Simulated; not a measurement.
# Sr: what a guessed cell relaxes into

Aim: relax a trial structure of Sr and see where it ends.

Program: an electronic-structure code. Level of theory: DFT PBE, scalar-relativistic, plane waves, PAW. These are calculated values, not measurements.

2 further runs of the same task are left out: 1 that didn't finish, 1 set aside as unsound or not needed.

## (1) The system as given

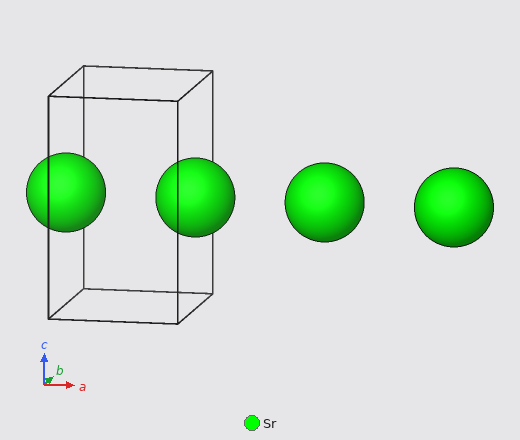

The starting structure, seen slightly off an axis (strontium green). 3×1×1 cells are drawn. Atoms on the faces are drawn again on the opposite ones.

Structure file:

```xyz
1
Lattice="3.0882 0.0000 0.0000 0.0000 3.9695 0.0000 0.0000 0.0000 5.2946" Properties=species:S:1:pos:R:3 pbc="T T T"
Sr    0.0000    1.9848    2.6473
```

The cell is invented: random cell by space group and Wyckoff sites (Pmmm, No. 47). The dimensions are guesses.

## (2) A first look at the guess

Input file input.yaml:

```yaml
crystal:
  lattice:
    - [3.08815367, 0.0, 0.0]
    - [0.0, 3.9695035, 0.0]
    - [0.0, 0.0, 5.29463571]
  atoms:
    - { symbol: Sr, position: [0.0, 0.5, 0.5] }
basis:
  ecutwfc: 420
kpoints:
  mp_grid: { grid: [6, 4, 4] }
hamiltonian:
  xc: pbe
scf:
  occupations: { method: gaussian, width: 0.1 }
  lower_state_search: "off"
output:
  forces: true
  stress: true
  eigenvalues: true
```

Run with:

```console
> dft run input.yaml --threads 1 --pin off --max-ram 2560MiB --backend cpu --events-out ev --progress --plain --runs-dir out
```

What it wrote, shortened:

```text
[...]
SCF converged after 6 iterations
Free energy (F): -3543.006525 eV
[...]
E sigma→0 (E₀):  -3542.999873 eV
Entropy (-TS):   -0.013304 eV (-13.304 meV/atom)
Fermi energy:    3.689604 eV
[...]
--- Forces (eV/Å), atoms counted from 1 ---
  atom   1  Sr    -0.00000000     0.00000000     0.00000000
[...]
--- Stress (GPa, compression-positive) ---
       11.986420       0.000000       0.000000
        0.000000      -2.306041       0.000000
        0.000000       0.000000      -3.106168
  P = ⅓ Tr σ = 2.1914 GPa (21.914 kbar)
--- Band table (eV; the first three rows and the last of 36) ---
  k-point 0: bands = ["-33.2576", "-15.2741", "-15.0354", "-14.4950", "0.6879", "3.8368", "4.1707", "6.6528", "7.2982"]
[...]
```

Run time: 3.1 s. Hardware: 1 thread of Intel Xeon at 2.50GHz (Skylake/Cascade Lake), shared host; peak memory 0.31 GiB.

The probe gives pressure 2.2 GPa, largest force 0.00 eV/Å, gap on this mesh none (metal). A guess like this is first relaxed loosely on the coarse mesh.

[end of part 1 of 3]
